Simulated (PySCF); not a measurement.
## What a change does: excited-state calculation on C$_{3}$H$_{10}$Si$_{2}$

System: C$_{3}$H$_{10}$Si$_{2}$.
Method of run 1: TDDFT PBE0/def2-SVP, vertical, gas phase, core orbitals frozen in the response (PySCF 2.14.0).

The geometry comes from this level: PBE0-D3(BJ)/def2-SVP. Text and figures count atoms from 1; the logs count them from 0 in places.

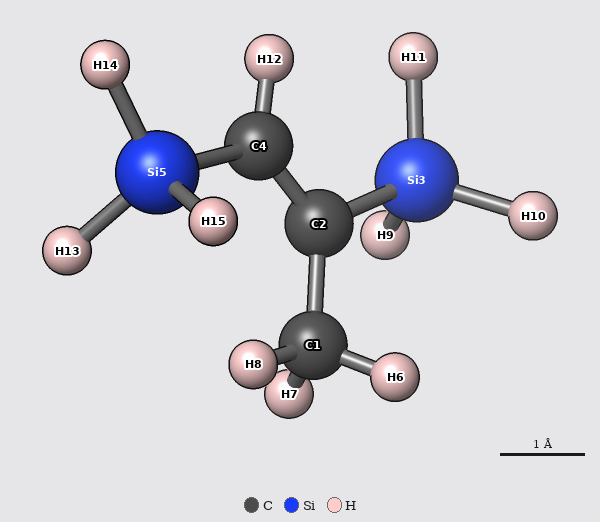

Fig. 1: The structure (ball-and-stick view, seen at a tilt; atoms are numbered from 1 in the order of the input).

Input, run 1:
```
{"job": {"kind": "uv", "xc": "PBE0", "basis": "def2-SVP"}, "charge": 0, "multiplicity": 1}
C     -0.477545     1.420300     0.261957
C     -0.459862    -0.034329    -0.110049
Si    -2.090252    -0.797225    -0.670732
C      0.650539    -0.799188    -0.061293
Si     2.361145    -0.225982     0.468458
H     -1.173162     1.603567     1.098192
H     -0.832887     2.038989    -0.579362
H      0.513015     1.798109     0.560565
H     -2.604785    -0.090905    -1.886601
H     -3.128408    -0.651538     0.398652
H     -1.892454    -2.244290    -0.979773
H      0.559726    -1.855182    -0.350028
H      2.854079     0.907281    -0.376274
H      3.315038    -1.367158     0.330237
H      2.372625     0.233720     1.893097
```

The first line tells a small driver script what to run in PySCF; the rest is the geometry in Å.

Command:
```bash
OMP_NUM_THREADS=1 python <driver script> task.json out
```

Hardware: 1 CPU thread, shared host.

Output (run 1):
```
coarse grid: 12712 points
cycle   1  E = -698.5047814535  dE =  2.537e-03  |g| = 2.958e-01  |ddm| = 3.603e+00
cycle   2  E = -698.4993362678  dE =  5.445e-03  |g| = 3.243e-01  |ddm| = 6.795e-01
cycle   3  E = -698.5295629976  dE = -3.023e-02  |g| = 3.326e-02  |ddm| = 4.024e-01
cycle   4  E = -698.5298235760  dE = -2.606e-04  |g| = 1.866e-02  |ddm| = 5.751e-02
cycle   5  E = -698.5299110273  dE = -8.745e-05  |g| = 6.517e-03  |ddm| = 2.404e-02
cycle   6  E = -698.5299218104  dE = -1.078e-05  |g| = 1.835e-03  |ddm| = 7.640e-03
cycle   7  E = -698.5299226511  dE = -8.407e-07  |g| = 2.469e-04  |ddm| = 1.784e-03
final grid: 111200 points
cycle   8  E = -698.6197170468  dE = -1.294e-05  |g| = 5.480e-03  |ddm| = 2.032e-02
cycle   9  E = -698.6197128229  dE =  4.224e-06  |g| = 6.682e-03  |ddm| = 1.302e-02
cycle  10  E = -698.6197256452  dE = -1.282e-05  |g| = 5.739e-04  |ddm| = 7.542e-03
cycle  11  E = -698.6197257243  dE = -7.912e-08  |g| = 1.686e-04  |ddm| = 6.443e-04
cycle  12  E = -698.6197257313  dE = -6.951e-09  |g| = 5.782e-05  |ddm| = 2.145e-04
cycle  13  E = -698.6197257322  dE = -9.161e-10  |g| = 1.131e-05  |ddm| = 7.349e-05
converged SCF energy = -698.6197257322

Static polarisability (au): isotropic 85.567, principal 65.111 80.289 111.300

Singlet excitations
state   eV       nm        f      main configurations
  1   5.8057    213.6   0.00002   H-1->L 0.98
  2   6.3494    195.3   0.46154   H->L 0.96
  3   7.1709    172.9   0.00004   H->L+1 0.97
  4   7.4330    166.8   0.01077   H-2->L 0.94
  5   7.5479    164.3   0.00016   H-3->L 0.95
  6   7.7855    159.3   0.00126   H-4->L 0.56, H-1->L+1 0.43
  7   7.8616    157.7   0.00121   H->L+2 0.79, H->L+3 0.14
  8   7.9079    156.8   0.00005   H->L+3 0.82, H->L+2 0.15
  9   7.9880    155.2   0.01634   H-5->L 0.45, H-1->L+1 0.27, H-4->L 0.23
 10   8.0353    154.3   0.00791   H-6->L 0.77

Triplet excitations (Tamm-Dancoff, eV): 3.8526 5.1724 7.0035 7.1412
```

For run 2 the input was changed thus:
```diff
-"basis": "def2-SVP"
+"basis": "6-31G*"
```

Predict how the results change.

The total energy of run 2 is 141.5 kcal/mol lower, which measures the change of settings and not a stability. The HOMO goes from −7.62 to −7.47 eV. The LUMO goes from −0.83 to −0.62 eV. The lowest excitation goes from 5.81 to 5.89 eV. The strongest computed line goes from 6.35 to 6.43 eV (the strongest in each run, whichever transition that is). The SCF takes 12 iterations against 13. The basis functions go from 128 to 98.

Output (run 2):
```
coarse grid: 12712 points
cycle   1  E = -698.8734796383  dE =  3.610e-02  |g| = 3.223e-01  |ddm| = 3.226e+00
cycle   2  E = -698.8650894143  dE =  8.390e-03  |g| = 3.603e-01  |ddm| = 6.970e-01
cycle   3  E = -698.9026022498  dE = -3.751e-02  |g| = 3.024e-02  |ddm| = 4.225e-01
cycle   4  E = -698.9028169699  dE = -2.147e-04  |g| = 1.700e-02  |ddm| = 4.999e-02
cycle   5  E = -698.9028897338  dE = -7.276e-05  |g| = 5.265e-03  |ddm| = 1.962e-02
cycle   6  E = -698.9028963359  dE = -6.602e-06  |g| = 1.888e-03  |ddm| = 5.983e-03
final grid: 111200 points
cycle   7  E = -698.8451966406  dE = -1.013e-05  |g| = 7.049e-03  |ddm| = 1.526e-02
cycle   8  E = -698.8451805815  dE =  1.606e-05  |g| = 1.041e-02  |ddm| = 1.716e-02
cycle   9  E = -698.8452103565  dE = -2.978e-05  |g| = 1.526e-03  |ddm| = 1.060e-02
cycle  10  E = -698.8452109772  dE = -6.207e-07  |g| = 1.303e-04  |ddm| = 1.381e-03
cycle  11  E = -698.8452109817  dE = -4.494e-09  |g| = 5.255e-05  |ddm| = 2.159e-04
cycle  12  E = -698.8452109824  dE = -7.285e-10  |g| = 1.428e-05  |ddm| = 6.527e-05
converged SCF energy = -698.8452109824

Static polarisability (au): isotropic 79.184, principal 58.426 73.725 105.402

Singlet excitations
state   eV       nm        f      main configurations
  1   5.8930    210.4   0.00003   H-1->L 0.98
  2   6.4348    192.7   0.45443   H->L 0.96
  3   7.1640    173.1   0.00171   H->L+1 0.97
  4   7.5957    163.2   0.00780   H->L+2 0.66, H-2->L 0.28
  5   7.6111    162.9   0.00540   H-2->L 0.63, H->L+2 0.30
  6   7.7302    160.4   0.00014   H-3->L 0.92
  7   7.8732    157.5   0.00015   H->L+3 0.97
  8   7.9242    156.5   0.01654   H-1->L+1 0.58, H-4->L 0.40
  9   8.1528    152.1   0.00538   H-6->L 0.82
 10   8.1711    151.7   0.01904   H-5->L 0.51, H-4->L 0.25, H-1->L+1 0.16

Triplet excitations (Tamm-Dancoff, eV): 3.8658 5.2609 6.9916 7.2971
```

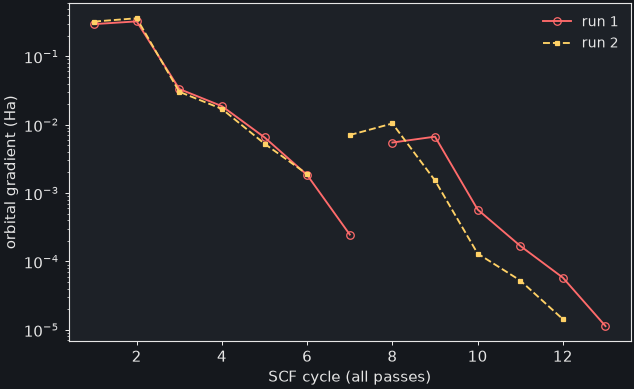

Fig. 2: Convergence of the two runs: orbital gradient against the SCF cycle. A break in a curve parts two SCF passes (coarse and final grid). Run 1 takes 13 cycles in all, and run 2 takes 12.

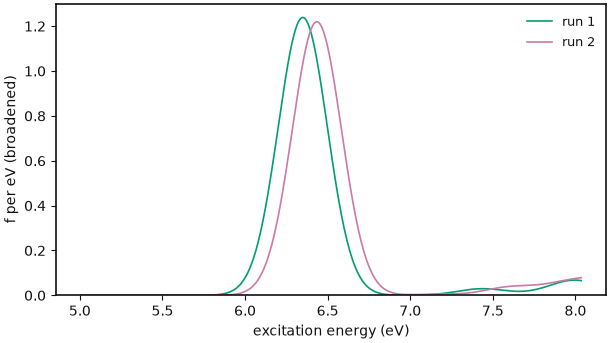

Fig. 3: Absorption of the two runs from their computed states, each broadened by a Gaussian of 0.35 eV full width; the range ends where the shorter list of states ends.

The two runs side by side:

```csv
quantity,run 1,run 2
outcome,converged,converged
total energy (hartree),−698.619726,−698.845211
HOMO (eV),−7.62,−7.47
LUMO (eV),−0.83,−0.62
dipole moment (D),0.60,0.58
lowest excitation (eV),5.81,5.89
SCF iterations,13,12
strongest computed line (eV),6.35,6.43
basis functions,128,98
wall time (shared host),24 s,18 s
```

Hardware for the timed runs behind this: one thread of Arm Neoverse N1. The machines were shared with other jobs.
